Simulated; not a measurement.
# Au(100) / 5 layers LiF / Au(100): current against voltage

How does Au(100) / 5 layers LiF / Au(100) conduct as the bias rises, and where does the voltage fall?

Main program and level: unnamed code; plane-wave DFT, PBE+D3(BJ), PAW files; relaxation of a short slab with its lowest layers held; PAW set soft_1, in the first sound run; inputs show where later runs differ.

## 1. Starting point

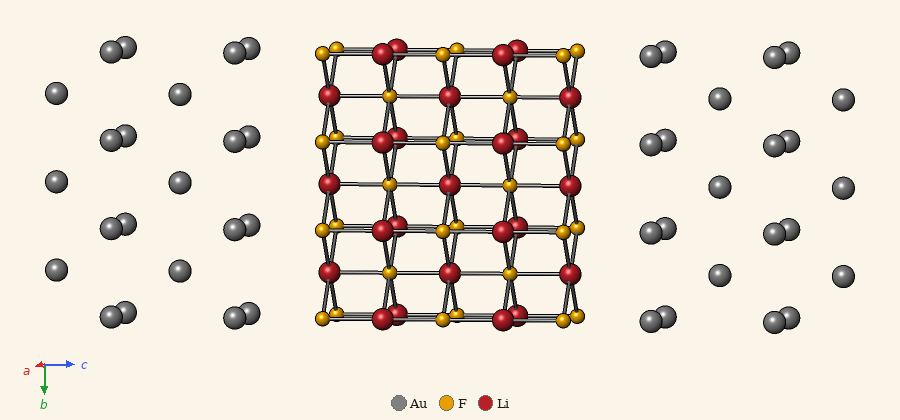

Start, viewed from the side, with the c axis across the page; gold grey, fluorine orange, lithium red. 1×3×1 cells are drawn. Some periodic images of atoms are drawn too.

The cell holds 18 atoms: 8 Au, 5 F and 5 Li. Its edges and angles: a = 2.884 Å, b = 2.884 Å, c = 40.984 Å, α = 90.0°, β = 90.0°, γ = 90.0°. It derives from LiF and Au. Vacuum lies along c.

## 2. Relaxation of a short slab

The distances at the junction aren't known in advance. A short slab of four layers a side finds them cheaply; its lowest layers are held. D3(BJ) dispersion is added in case the barrier binds weakly; it also acts between the metal's atoms, where it tends to overbind.

File input.yaml:

```yaml
crystal:
  lattice:
    - [2.8837582304, 0.0, 0.0]
    - [0.0, 2.8837582304, 0.0]
    - [0.0, 0.0, 40.9835888402]
  atoms:
    - { symbol: Au, position: [0.5, 0.5, 0.1464000633] }
    - { symbol: Au, position: [0.0, 0.0, 0.1961547348] }
    - { symbol: Au, position: [0.5, 0.5, 0.2459094063] }
    - { symbol: Au, position: [0.0, 0.0, 0.2956640778] }
    - { symbol: F, position: [0.0, 0.0, 0.3664241084] }
    - { symbol: Li, position: [0.5, 0.5, 0.3664241084] }
    - { symbol: F, position: [0.5, 0.5, 0.4149120463] }
    - { symbol: Li, position: [0.0, 0.0, 0.4149120463] }
    - { symbol: F, position: [0.0, 0.0, 0.4633999842] }
    - { symbol: Li, position: [0.5, 0.5, 0.4633999842] }
    - { symbol: F, position: [0.5, 0.5, 0.5118879221] }
    - { symbol: Li, position: [0.0, 0.0, 0.5118879221] }
    - { symbol: F, position: [0.0, 0.0, 0.56037586] }
    - { symbol: Li, position: [0.5, 0.5, 0.56037586] }
    - { symbol: Au, position: [0.0, 0.0, 0.6311358905] }
    - { symbol: Au, position: [0.5, 0.5, 0.680890562] }
    - { symbol: Au, position: [0.0, 0.0, 0.7306452336] }
    - { symbol: Au, position: [0.5, 0.5, 0.7803999051] }
kpoints:
  mp_grid: { grid: [9, 9, 1] }
hamiltonian:
  xc: pbe
  dispersion: d3bj
  pseudopotentials: { kind: paw, paw: { folder: soft_1 } }
scf:
  occupations: { method: fermi_dirac, width: 0.1 }
relax:
  f_tol: 0.03
  max_steps: 80
  constraints: [{ sites: [0, 1] }]
output:
  write_potential: true
  write_density: true
  volumetric_format: npy
```

The run is started by

```
$ dft run input.yaml --threads 4 --pin off --max-ram 15360MiB --backend cpu --events-out ev --progress --plain --runs-dir out
```

Numbers of over 12 decimals in the logs are rounded to 6 here.

Log:

```text
Warning: crystal.symmetry: narrowed to the stabiliser of the relax constraints — unitary ops 16 → 8; lowered at sites 0, 1, 16, 17 (the operations that carried what is held of a site onto what its image site leaves free; the constrained walk keeps no symmetry that its constraints do not admit)
Engine: dft, aarch64-unknown-linux-gnu
Pseudopotentials: kind: paw
Pseudopotential: Au, paw, valence charge 19, recommended cutoff 420 eV (normal), soft_1/Au.paw
Pseudopotential: F, paw, valence charge 7, recommended cutoff 420 eV (normal), soft_1/F.paw
Pseudopotential: Li, paw, valence charge 3, recommended cutoff 420 eV (normal), soft_1/Li.paw
Functional definition: PBE
  parameter kappa = 0.804
  parameter beta = 0.066725
  exchange = pbe_x(kappa = kappa, mu = beta*pi^2/3)
  correlation = pbe_c(beta = beta)
Crystal: 18 atoms, lattice volume = 340.822 Å³
Basis set: ecut = 420 eV, 6629 PW (Γ), exchange–correlation on 40×40×576 points (8 copies of the dense FFT grid, shifted against one another)
Bands: 122, of which v1, the nominal top of the filled ones, is band 101 counted from 1 (100 counted from 0)
Symmetry: 8 space group operations
k-points: 15 of 81
Non-local potential: Au, projectors of the file, l = 0: 3, l = 1: 2, l = 2: 2, l = 3: 1
Non-local potential: F, projectors of the file, l = 0: 2, l = 1: 2, l = 2: 1
Non-local potential: Li, projectors of the file, l = 0: 3, l = 1: 2, l = 2: 1
PAW form: soft (Blöchl's): semilocal exchange-correlation on the pseudo side does not see the compensation charge
PAW one-centre angular grid: Au, 590 points (default); XC on 64 Gauss nodes
PAW one-centre angular grid: F, 110 points (default); XC on 64 Gauss nodes
PAW one-centre angular grid: Li, 110 points (default); XC on 96 Gauss nodes
Initial density: superposition of atomic densities (neutral atoms: chi_scale 0, normalization atom)
Initial wavefunctions: pseudopotential atomic-orbital guess
Functional: x = pbe(κ = 0.804, μ = 0.219515), c = pbe(β = 0.066725)
SCF iter   1: F=—  HF=-110301.287951 eV  |F-HF|=—  |Δ(HF+E_count)|=         —  Δρ=7.60e-2  dr2=6.21e1  ethr=3.10e-3  ⟨swp⟩=8.3  Hψ=7966  notcnv=0  defer=30
preconditioner: auto → LDOS  [metal: Δε(μ)=0.093 eV  Ē_g=9.669 eV  σ=0.100 eV  W_gap=0.23  n_scr=100 (ndim 8)  ℏωp=21.8 eV  f_vac=0.294  D(μ)=4.98/eV (n_scr^D=20)  β→1.0]
SCF iter   2: F=—  HF=-110298.384861 eV  |F-HF|=—  |Δ(HF+E_count)|=    2.90e0  Δρ=6.83e-2  dr2=1.37e1  ethr=3.10e-3  ⟨swp⟩=3.1  Hψ=4613  notcnv=0  defer=118
SCF iter   3: F=—  HF=-110294.712896 eV  |F-HF|=—  |Δ(HF+E_count)|=    3.67e0  Δρ=2.04e-2  dr2=1.38e0  ethr=3.10e-3  ⟨swp⟩=2.9  Hψ=3648  notcnv=0  defer=167
SCF iter   4: F=—  HF=-110294.377325 eV  |F-HF|=—  |Δ(HF+E_count)|=   3.36e-1  Δρ=8.83e-3  dr2=2.60e-1  ethr=6.82e-4  ⟨swp⟩=2.6  Hψ=3208  notcnv=0  defer=158
SCF iter   5: F=—  HF=-110294.317999 eV  |F-HF|=—  |Δ(HF+E_count)|=   5.93e-2  Δρ=1.57e-3  dr2=3.86e-2  ethr=1.28e-4  ⟨swp⟩=2.0  Hψ=2964  notcnv=0  defer=154
SCF iter   6: F=—  HF=-110294.312316 eV  |F-HF|=—  |Δ(HF+E_count)|=   5.68e-3  Δρ=8.42e-4  dr2=7.32e-3  ethr=1.91e-5  ⟨swp⟩=2.0  Hψ=2494  notcnv=0  defer=154
SCF iter   7: F=—  HF=-110294.311803 eV  |F-HF|=—  |Δ(HF+E_count)|=   5.12e-4  Δρ=5.59e-4  dr2=8.56e-4  ethr=3.62e-6  ⟨swp⟩=2.0  Hψ=2895  notcnv=0  defer=158
SCF iter   8: F=—  HF=-110294.311776 eV  |F-HF|=—  |Δ(HF+E_count)|=   2.73e-5  Δρ=2.26e-4  dr2=2.79e-4  ethr=4.24e-7  ⟨swp⟩=2.1  Hψ=2678  notcnv=0  defer=158
SCF iter   9: F=—  HF=-110294.311747 eV  |F-HF|=—  |Δ(HF+E_count)|=   2.93e-5  Δρ=7.20e-5  dr2=5.18e-5  ethr=1.38e-7  ⟨swp⟩=2.4  Hψ=2536  notcnv=0  defer=158
SCF iter  10: F=-110294.311738 eV  HF=-110294.311738 eV  |F-HF|=6.04e-7  |Δ(HF+E_count)|=   8.50e-6  Δρ=2.59e-5  dr2=2.98e-6  ethr=1.11e-8  ⟨swp⟩=11.8  Hψ=16115  notcnv=0
SCF 1 converged in 10 iterations: F = -110294.311738 eV  dr2 = 2.98e-6
  greatest PAW one-centre occupation: 1.000 electrons in one spin orbital (limit 2), on the Au atom at site 15 (counted from 0), in its partial waves of l = 0
relax step   1: F+E_penalty+E_count = -110294.31173761 eV  Δ(F+E_penalty+E_count) = +0.000e0 eV  max|allowed force component| = 1.733e-1 eV/Å  Δτ_max = 0.0000 Å  (10 SCF iters, dr2 threshold 2.25e-5 eV, accepted)
Initial density: handed on by an earlier stage of this run
Initial wavefunctions: those handed on with the density
iter 1 solved again at ethr=1.61e-4 eV; its pass at ethr=3.10e-3 eV (dr2=3.26e-1 eV) is discarded
SCF iter   1: F=—  HF=-110294.338940 eV  |F-HF|=—  |Δ(HF+E_count)|=         —  Δρ=5.74e-3  dr2=3.21e-1  ethr=1.61e-4  ⟨swp⟩=1.1  Hψ=6693  notcnv=0  defer=149
preconditioner: auto → LDOS  [metal: Δε(μ)=0.043 eV  Ē_g=11.585 eV  σ=0.100 eV  W_gap=0.11  n_scr=100 (ndim 8)  ℏωp=22.8 eV  f_vac=0.296  D(μ)=2.64/eV (n_scr^D=14)  β→1.0]
SCF iter   2: F=—  HF=-110294.336895 eV  |F-HF|=—  |Δ(HF+E_count)|=   2.05e-3  Δρ=4.76e-3  dr2=2.07e-1  ethr=1.59e-4  ⟨swp⟩=2.1  Hψ=3021  notcnv=0  defer=149
SCF iter   3: F=—  HF=-110294.295883 eV  |F-HF|=—  |Δ(HF+E_count)|=   4.10e-2  Δρ=1.19e-3  dr2=8.45e-3  ethr=1.02e-4  ⟨swp⟩=2.1  Hψ=3421  notcnv=0  defer=150
SCF iter   4: F=—  HF=-110294.294152 eV  |F-HF|=—  |Δ(HF+E_count)|=   1.73e-3  Δρ=2.91e-4  dr2=3.68e-4  ethr=4.18e-6  ⟨swp⟩=3.0  Hψ=3251  notcnv=0  defer=150
SCF iter   5: F=—  HF=-110294.294370 eV  |F-HF|=—  |Δ(HF+E_count)|=   2.18e-4  Δρ=1.03e-4  dr2=6.61e-5  ethr=1.82e-7  ⟨swp⟩=2.4  Hψ=2702  notcnv=0  defer=150
SCF iter   6: F=—  HF=-110294.294374 eV  |F-HF|=—  |Δ(HF+E_count)|=   3.87e-6  Δρ=3.69e-5  dr2=1.43e-5  ethr=3.27e-8  ⟨swp⟩=2.2  Hψ=2596  notcnv=0  defer=150
SCF iter   7: F=-110294.294375 eV  HF=-110294.294375 eV  |F-HF|=4.12e-7  |Δ(HF+E_count)|=   1.29e-6  Δρ=1.23e-5  dr2=8.50e-7  ethr=9.30e-10  ⟨swp⟩=9.6  Hψ=14500  notcnv=0
SCF 2 converged in 7 iterations: F = -110294.294375 eV  dr2 = 8.50e-7
  greatest PAW one-centre occupation: 1.000 electrons in one spin orbital (limit 2), on the Au atom at site 16 (counted from 0), in its partial waves of l = 0
relax step   2: F+E_penalty+E_count = -110294.29437505 eV  Δ(F+E_penalty+E_count) = +1.736e-2 eV  max|allowed force component| = 2.667e-1 eV/Å  Δτ_max = 0.1804 Å  (7 SCF iters, dr2 threshold 1.88e-6 eV, rejected (line search))
SCF iter   1: F=—  HF=-110294.345062 eV  |F-HF|=—  |Δ(HF+E_count)|=         —  Δρ=3.26e-3  dr2=8.76e-2  ethr=5.18e-4  ⟨swp⟩=4.4  Hψ=4043  notcnv=0  defer=148
preconditioner: auto → LDOS  [metal: Δε(μ)=0.161 eV  Ē_g=11.631 eV  σ=0.100 eV  W_gap=0.34  n_scr=100 (ndim 8)  ℏωp=22.8 eV  f_vac=0.297  D(μ)=2.84/eV (n_scr^D=16)  β→1.0]
SCF iter   2: F=—  HF=-110294.344460 eV  |F-HF|=—  |Δ(HF+E_count)|=   6.02e-4  Δρ=2.85e-3  dr2=6.31e-2  ethr=4.34e-5  ⟨swp⟩=2.0  Hψ=3464  notcnv=0  defer=152
SCF iter   3: F=—  HF=-110294.330704 eV  |F-HF|=—  |Δ(HF+E_count)|=   1.38e-2  Δρ=6.51e-4  dr2=2.68e-3  ethr=3.13e-5  ⟨swp⟩=2.0  Hψ=2937  notcnv=0  defer=152
SCF iter   4: F=—  HF=-110294.330238 eV  |F-HF|=—  |Δ(HF+E_count)|=   4.66e-4  Δρ=1.51e-4  dr2=1.58e-4  ethr=1.33e-6  ⟨swp⟩=3.1  Hψ=3056  notcnv=0  defer=152
SCF iter   5: F=—  HF=-110294.330244 eV  |F-HF|=—  |Δ(HF+E_count)|=   6.30e-6  Δρ=5.17e-5  dr2=9.76e-6  ethr=7.84e-8  ⟨swp⟩=2.1  Hψ=2544  notcnv=0  defer=152
SCF iter   6: F=—  HF=-110294.330477 eV  |F-HF|=—  |Δ(HF+E_count)|=   2.33e-4  Δρ=2.03e-5  dr2=1.42e-6  ethr=4.83e-9  ⟨swp⟩=2.5  Hψ=2818  notcnv=0  defer=150
SCF iter   7: F=—  HF=-110294.330478 eV  |F-HF|=—  |Δ(HF+E_count)|=   5.81e-7  Δρ=6.52e-6  dr2=1.74e-7  ethr=7.01e-10  ⟨swp⟩=2.3  Hψ=2587  notcnv=0  defer=150
SCF iter   8: F=-110294.330478 eV  HF=-110294.330478 eV  |F-HF|=3.06e-8  |Δ(HF+E_count)|=   2.56e-7  Δρ=3.87e-6  dr2=4.55e-8  ethr=4.95e-11  ⟨swp⟩=9.8  Hψ=12018  notcnv=0
SCF 3 converged in 8 iterations: F = -110294.330478 eV  dr2 = 4.55e-8
  greatest PAW one-centre occupation: 1.000 electrons in one spin orbital (limit 2), on the Au atom at site 2 (counted from 0), in its partial waves of l = 0
relax step   3: F+E_penalty+E_count = -110294.33047828 eV  Δ(F+E_penalty+E_count) = -1.874e-2 eV  max|allowed force component| = 2.058e-2 eV/Å  Δτ_max = 0.0865 Å  (8 SCF iters, accepted)
NSCF: frozen V_eff on 15 k-points
the band table was solved once a step of the walk had ended and its energy, with any forces and stress, was formed, with the checks that follow a solve (9503 applications of the Hamiltonian). They found nothing against the state; the energy, forces and stress were not computed again (output.eigenvalues in the input reference)
WARN: The output density's exchange-correlation potential varies sharply where the density is thin. Do not read a vacuum level from v_tot or v_xc, or from such a field of the output density. On a cell that repeats whose density bears no net charge and no dipole along the vacuum's axis use v_es (v_loc + v_h of the components); under efield.dipole_correction with no amplitude use v_es + v_field, which holds any externa [...]
SCF converged after 8 iterations
Free energy (F): -110294.330478 eV
Harris-Foulkes:  -110294.330478 eV  (|F-HF|=3.06e-8)
Internal energy: -110294.240476 eV  (E = F + TS)
E sigma→0 (E₀):  -110294.285477 eV
Entropy (-TS):   -0.090003 eV (-5.000 meV/atom)
Fermi energy:    7.416528 eV
--- Per-component energies (eV) ---
  E_band       = -4042.154971
  E_kinetic    = 5701.327219
  E_local      = -225721.174998  (includes V_loc(G=0)·N_el)
  E_nonlocal   = 1123.764385
  E_hartree    = 110562.748499
  E_xc         = -2154.147897
  E_vxc        = -2645.276039  (∫ρ·V_xc dr)
  E_paw        = -79001.055854  (= ΣΔE_a)
  E_vpaw       = -3626.336424  (= ΣTr[D̂ρ^β])
  E_aug_tail   = 0.018688  (compensation charges beyond the density's cutoff)
  E_ewald      = 79200.166318
  E_disp       = -5.886835  (pairwise vdW)
  E_smearing   = -0.090003  (= −TS)
  E_closure    = -0.000000  (closes the sum)
  Σ components = -110294.330478   (vs F -110294.330478, Δ=0.00e0)
--- Forces (eV/Å), atoms counted from 1 ---
  atom   1  Au    -0.00000000     0.00000000    -0.13837640
  atom   2  Au    -0.00000000     0.00000000     0.15009641
  atom   3  Au    -0.00000000     0.00000000     0.00705065
  atom   4  Au     0.00000000     0.00000000     0.00316330
  atom   5  F     -0.00000000     0.00000000     0.00559829
  atom   6  Li    -0.00000000     0.00000000     0.01905903
  atom   7  F      0.00000000     0.00000000    -0.01214023
  atom   8  Li     0.00000000     0.00000000     0.00630784
  atom   9  F      0.00000000     0.00000000     0.00264343
  atom  10  Li     0.00000000     0.00000000    -0.00251705
  atom  11  F      0.00000000     0.00000000     0.01533470
  atom  12  Li     0.00000000     0.00000000    -0.01060995
  atom  13  F      0.00000000     0.00000000    -0.01430907
  atom  14  Li     0.00000000     0.00000000    -0.02057570
  atom  15  Au     0.00000000     0.00000000    -0.00217922
  atom  16  Au     0.00000000     0.00000000    -0.01037903
  atom  17  Au    -0.00000000     0.00000000    -0.00166994
  atom  18  Au    -0.00000000     0.00000000     0.00363274
  max |Σ_I F_I| component: 1.30e-4 eV/Å
--- Band table (eV; the first three rows and the last of 15) ---
  k-point 0: bands = [... 97 lower, 5.6687, 5.6806, 5.7615, 5.7615, 5.7651, 5.7651, 7.1599, 7.1632, ... 17 higher]
  k-point 1: bands = [... 97 lower, 5.5520, 5.5590, 5.6912, 5.6994, 5.8091, 5.8121, 7.6271, 7.6321, ... 17 higher]
  k-point 2: bands = [... 97 lower, 5.5820, 5.5838, 5.7457, 5.7467, 6.1891, 6.1951, 8.5786, 8.5866, ... 17 higher]
  k-point 14: bands = [... 97 lower, 8.7306, 8.7454, 10.2263, 10.2423, 10.5721, 10.5853, 11.9879, 11.9933, ... 17 higher]
--- Relaxed structure (3 steps of the walk, 2 accepted, 0 SCFs on fresh bases) ---
  F+E_penalty+E_count = -110294.33047828 eV   max|allowed force component| = 2.058e-2 eV/Å
  atoms:
    - { symbol: Au, position: [0.5, 0.5, 0.146400] }
    - { symbol: Au, position: [0.0, 0.0, 0.196155] }
    - { symbol: Au, position: [0.5, 0.5, 0.246891] }
    - { symbol: Au, position: [0, 0.0, 0.297249] }
    - { symbol: F, position: [0, 0.0, 0.366284] }
    - { symbol: Li, position: [0.5, 0.5, 0.366495] }
    - { symbol: F, position: [0.5, 0.5, 0.414875] }
    - { symbol: Li, position: [0, 0.0, 0.414833] }
    - { symbol: F, position: [0, 0.0, 0.463322] }
    - { symbol: Li, position: [0.5, 0.5, 0.463324] }
    - { symbol: F, position: [0.5, 0.5, 0.511772] }
    - { symbol: Li, position: [0, 0.0, 0.511806] }
    - { symbol: F, position: [0, 0.0, 0.560347] }
    - { symbol: Li, position: [0.5, 0.5, 0.560151] }
    - { symbol: Au, position: [0, 0.0, 0.629025] }
    - { symbol: Au, position: [0.5, 0.5, 0.679329] }
    - { symbol: Au, position: [0, 0.0, 0.729961] }
    - { symbol: Au, position: [0.5, 0.5, 0.780482] }
```

Run time: 71 s. Hardware: 4 threads of Arm Neoverse V1, shared host; peak memory 1.3 GiB; 4.7 min of CPU time.

Step by step:

```csv
step,energy less that of the first step (eV),largest force component (eV/Å)
1,0.0000,0.1733
2,0.0174,0.2667
3,-0.0187,0.0206
```

Relaxation step 2 was tried and not accepted.

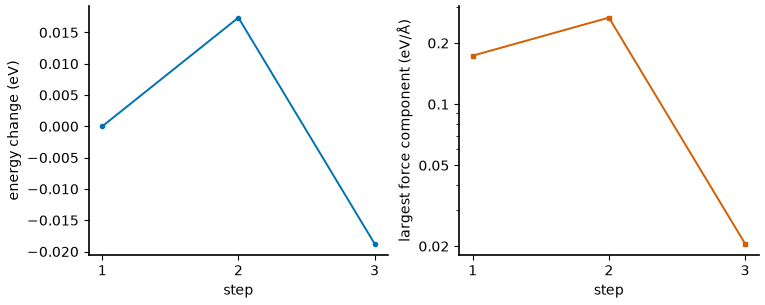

Energy and largest force along the relaxation.

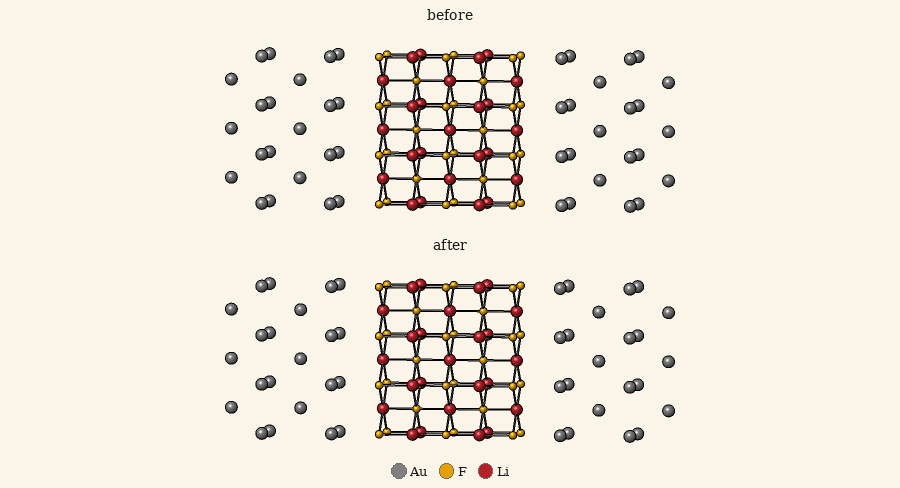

The structure before and after the relaxation, drawn at the same scale.

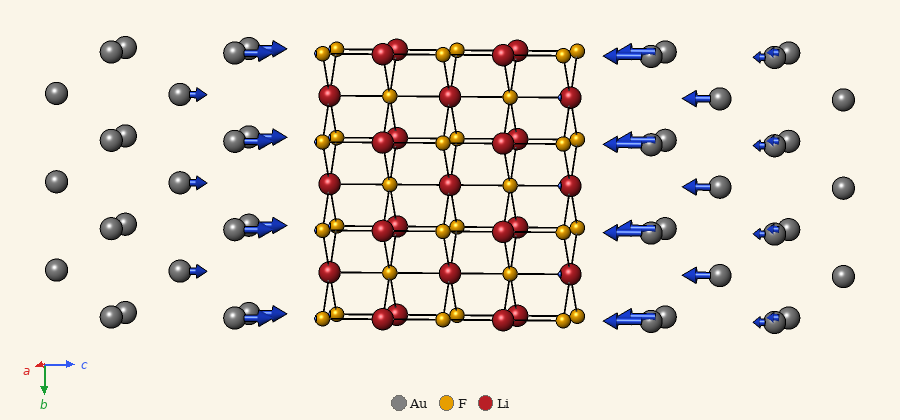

Displacements in the relaxation, exaggerated; the longest in the cell stands for 0.09 Å. 1×3×1 cells are drawn. Some periodic images of atoms are drawn too.

The atoms that moved most (Å):

```csv
atom,dx,dy,dz,length
Au15,0.000,0.000,-0.086,0.086
Au4,0.000,0.000,0.065,0.065
Au16,0.000,0.000,-0.064,0.064
Au3,0.000,0.000,0.040,0.040
Au17,0.000,0.000,-0.028,0.028
Li14,0.000,0.000,-0.009,0.009
F5,0.000,0.000,-0.006,0.006
```

Final coordinates:

```cif
data_structure
_symmetry_space_group_name_H-M 'P 1'
_symmetry_Int_Tables_number 1
_cell_length_a 2.8838
_cell_length_b 2.8838
_cell_length_c 40.9836
_cell_angle_alpha 90.000
_cell_angle_beta 90.000
_cell_angle_gamma 90.000
_cell_volume 340.82
loop_
_atom_site_label
_atom_site_type_symbol
_atom_site_fract_x
_atom_site_fract_y
_atom_site_fract_z
_atom_site_occupancy
Au1 Au 0.50000 0.50000 0.14640 1
Au2 Au 0.00000 0.00000 0.19615 1
Au3 Au 0.50000 0.50000 0.24689 1
Au4 Au 0.00000 0.00000 0.29725 1
F5 F 0.00000 0.00000 0.36628 1
Li6 Li 0.50000 0.50000 0.36649 1
F7 F 0.50000 0.50000 0.41488 1
Li8 Li 0.00000 0.00000 0.41483 1
F9 F 0.00000 0.00000 0.46332 1
Li10 Li 0.50000 0.50000 0.46332 1
F11 F 0.50000 0.50000 0.51177 1
Li12 Li 0.00000 0.00000 0.51181 1
F13 F 0.00000 0.00000 0.56035 1
Li14 Li 0.50000 0.50000 0.56015 1
Au15 Au 0.00000 0.00000 0.62903 1
Au16 Au 0.50000 0.50000 0.67933 1
Au17 Au 0.00000 0.00000 0.72996 1
Au18 Au 0.50000 0.50000 0.78048 1
```

Numbers from this step:

| Item | Value |
| --- | --- |
| free energy | -110294.3305 eV |
| energy at zero smearing | -110294.2855 eV |
| Fermi energy | 7.417 eV |

The largest force component on a free atom ends at 0.021 eV/Å, under the tolerance of 0.03, after 3 steps.

[end of part 1 of 2]

[Logs are printed without paths, hosts, clocks, repeated set-up lines and the standing remarks that a program may print on its own settings, such as how far it seeks lower states.]

[Hosts, paths, dates, database ids (printed as entryN), source tags and the programs' standing remarks are cut or masked in the printed files.]
